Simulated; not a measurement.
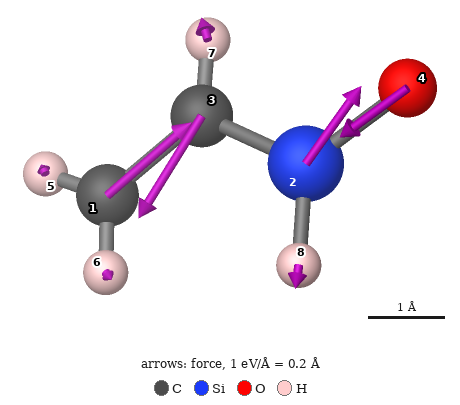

Starting geometry of C2H4OSi with the computed forces as purple arrows. The picture is a ball-and-stick view, seen at a tilt.



Computed with RKS PBE-D4/def2-SVP. Set-up: force threshold 0.03 eV/Å; at most 250 steps.

### Is this structure relaxed? If not, where do the atoms go?

It isn't relaxed: the largest force vector, on C3, is 8.04 eV/Å. The final displacements follow the starting forces only in part (cosine between the two patterns 0.49). After 7 geometry steps the energy has fallen by 66.6 kcal/mol. Largest force component: 7.3 eV/Å at the start, 0.0083 eV/Å at the end. The atom that moves furthest after the best rigid fit is H6 (0.31 Å). By element the largest moves are H 0.31 Å, C 0.27 Å, O 0.26 Å, Si 0.08 Å. Near-neighbour distances that change, for instance: C1–C3 1.704 → 1.351 Å, Si2–O4 1.770 → 1.553 Å, Si2–H8 1.420 → 1.509 Å, Si2–C3 1.899 → 1.854 Å. Among the angles between lasting bonds that change: C3–Si2–H8 116.5° → 108.5°, C1–C3–H7 125.0° → 120.4°, Si2–C3–H7 115.9° → 120.1°.

Timing: the run behind this (8 atoms in its input) took 9 s of wall time on 2 threads of Arm Neoverse V2. Command: `dft run in.yaml --threads 2 --pin off --events-out ev --progress --plain --max-ram 4352MiB`. The host was shared, so the time is rough. The program was a development build.
